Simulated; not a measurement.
# LaBe: a trial structure relaxed, part 2 of 2

Aim: relax a trial structure of LaBe and see where it ends.

DFT PBE, scalar-relativistic, plane waves, PAW. The steps go on from the part before.

## (4) Relaxation on the finer mesh

The end of the coarse run is made exact in the group found at a tolerance of 0.06 Å and reduced to its primitive cell.

The input, input.yaml:

```yaml
crystal:
  lattice:
    - [3.5919611548, 0.0, 0.0]
    - [0.0, 3.5919611548, 0.0]
    - [0.0, 0.0, 3.5919611548]
  atoms:
    - { symbol: La, position: [0.0, 0.0, 0.0] }
    - { symbol: Be, position: [0.5, 0.5, 0.5] }
basis:
  ecutwfc: 420
kpoints:
  mp_grid: { grid: [16, 16, 16] }
hamiltonian:
  xc: pbe
scf:
  occupations: { method: gaussian, width: 0.1 }
output:
  forces: true
  stress: true
  eigenvalues: true
  write_density: true
  write_potential: true
  elf: true
  volumetric_format: npy
relax:
  adjacent_minimum: "off"
  f_tol: 0.01
  max_steps: 80
  cell: { stress_tol: 0.05 }
```

Launch:

```bash
$ dft run input.yaml --threads 1 --pin off --max-ram 2560MiB --backend cpu --events-out ev --progress --plain --runs-dir out
```

Standard output, shortened:

```text
Warning: RAYON_NUM_THREADS=1 ignored (pool sized by the plan → 1); use --threads N
[...]
Pseudopotentials: kind: paw
Pseudopotential: La, paw, valence charge 11, recommended cutoff 420 eV (normal), La.paw
Pseudopotential: Be, paw, valence charge 2, recommended cutoff 420 eV (normal), Be.paw
Functional definition: PBE
[...]
Crystal: 2 atoms, lattice volume = 46.344 Å³
Basis set: ecut = 420 eV, 925 PW (Γ), exchange–correlation on 50×50×50 points (8 copies of the dense FFT grid, shifted against one another)
Bands: 11, of which v1, the nominal top of the filled ones, is band 7 counted from 1 (6 counted from 0)
Symmetry: 48 space group operations
Space group: Pm-3m (ITA 221), of the structure as read, at distance tolerance 3.6e-5 Å
k-points: 165 of 4096
[...]
SCF iter   1: F=—  HF=-6342.380784 eV  |F-HF|=—  |Δ(HF+E_count)|=         —  Δρ=1.47e-3  dr2=6.91e-4  ethr=1.77e-3  ⟨swp⟩=4.3  Hψ=9809  notcnv=0
[...]
  atom   2  Be     0.00000000     0.00000000     0.00000000
[...]
--- Stress (GPa, compression-positive) ---
       -0.001190      -0.000000      -0.000000
       -0.000000      -0.001190      -0.000000
       -0.000000      -0.000000      -0.001190
  P = ⅓ Tr σ = -0.0012 GPa (-0.012 kbar)
--- Band table (eV; the first three rows and the last of 165) ---
  k-point 0: bands = ["-22.7049", "-5.9252", "-5.9252", "-5.9252", "4.6848", "9.2568", "9.2568", "11.6889", "11.6889", "11.6889", "12.0013"]
[...]
--- Relaxed structure (3 steps of the walk, 3 accepted, 1 SCFs on fresh bases) ---
  F+E_penalty+E_count = -6342.38043446 eV   max|allowed force component| = 9.450e-32 eV/Å   (the final SCF, on the basis selected at the relaxed cell)
  cell:  # Å, volume = 46.6027 Å³
    - [3.5986295257809413, 1.925929944387236e-34, -1.2839532962581572e-34]
    - [1.2839532962581572e-34, 3.5986295257809413, 0.0]
    - [6.419766481290786e-35, 1.6049416203226967e-35, 3.5986295257809413]
  atoms:
    - { symbol: La, position: [-9.494815773911483e-36, -1.4312038482726952e-36, -1.6755557248075505e-36] }
    - { symbol: Be, position: [0.5, 0.5, 0.5] }
```

Wall time 21 s (1 thread of Arm Neoverse V2, shared host); peak memory 0.39 GiB.

Relaxation path:

```
step  energy from step 1 (eV/cell)  largest force component (eV/Å)  pressure (GPa)  volume (Å³)
   1                        0.0000                          0.0000            0.27        46.34
   2                       -0.0001                          0.0000           -0.20        46.80
   3                       -0.0002                          0.0000            0.00        46.60
   4                       -0.0002                          0.0000            0.00        46.60
```

Step 1 is the start. Step 4 repeats the geometry before it on a plane-wave basis chosen anew for that cell, so its energy need not be comparable with the rows above.

|  | before | after | change |
| --- | --- | --- | --- |
| a (Å) | 3.592 | 3.599 | +0.2 % |
| b (Å) | 3.592 | 3.599 | +0.2 % |
| c (Å) | 3.592 | 3.599 | +0.2 % |
| volume (Å³/atom) | 23.17 | 23.30 | +0.6 % |
| shortest distance (Å) | 3.111 | 3.117 | +0.2 % |
| space group (0.01 Å) | Pm-3m | Pm-3m | same |

Forces and stress were held to the start's 48 operations: a distortion of lower symmetry was not tested.

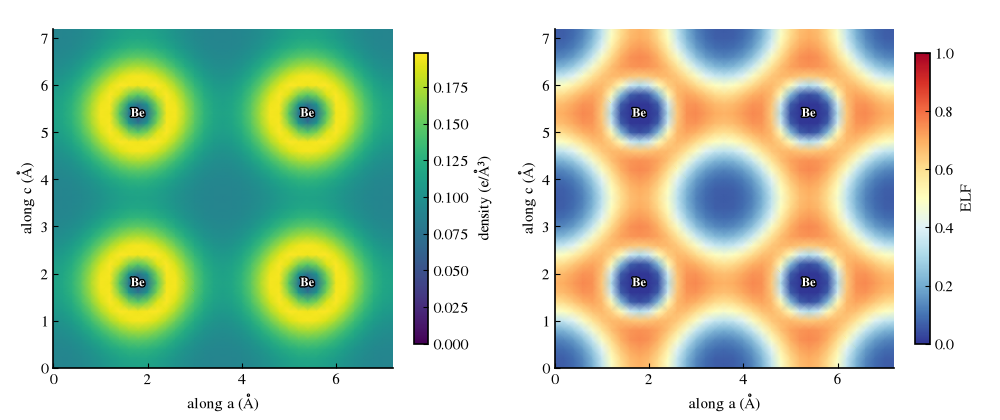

Density (left) and ELF (right) in a lattice plane of the grid's cell (edges 3.60 and 3.60 Å, at 0.500 of the third edge), which holds Be. Only atoms in the plane are labelled. Both are smooth fields of the valence electrons: close to the nuclei they are not physical.

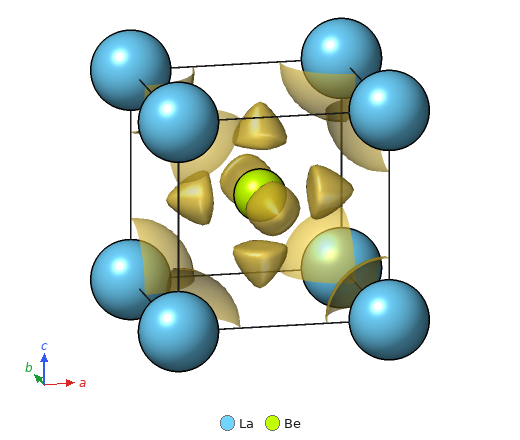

Surface of ELF = 0.70, drawn in one cell.

Outside the cores ELF peaks at 0.76 beside Be, off the lines to its neighbours, 1.2 Å from Be.

## (5) Outcome

What follows sums up all 2 parts. Changes of volume or cell count from the first structure of part 1.

| quantity | value |
| --- | --- |
| symmetry at the end (tolerance 0.05 Å) | space group Pm-3m (No. 221) |
| conventional cell | a = 3.599 Å, b = 3.599 Å, c = 3.599 Å, α = 90.00°, β = 90.00°, γ = 90.00° |
| volume | 23.30 Å³/atom |
| energy over the elements | +0.24 eV/atom |
| gap on the mesh | none (metal) |

The space group Pm-3m (No. 221) is kept, and the volume per atom grows by 22.6 % from the first guess. With a positive formation energy it can't be a ground state. No finished test with a distortion of lower symmetry is shown, so the end may be a saddle point. Spin-orbit coupling is left out for La.
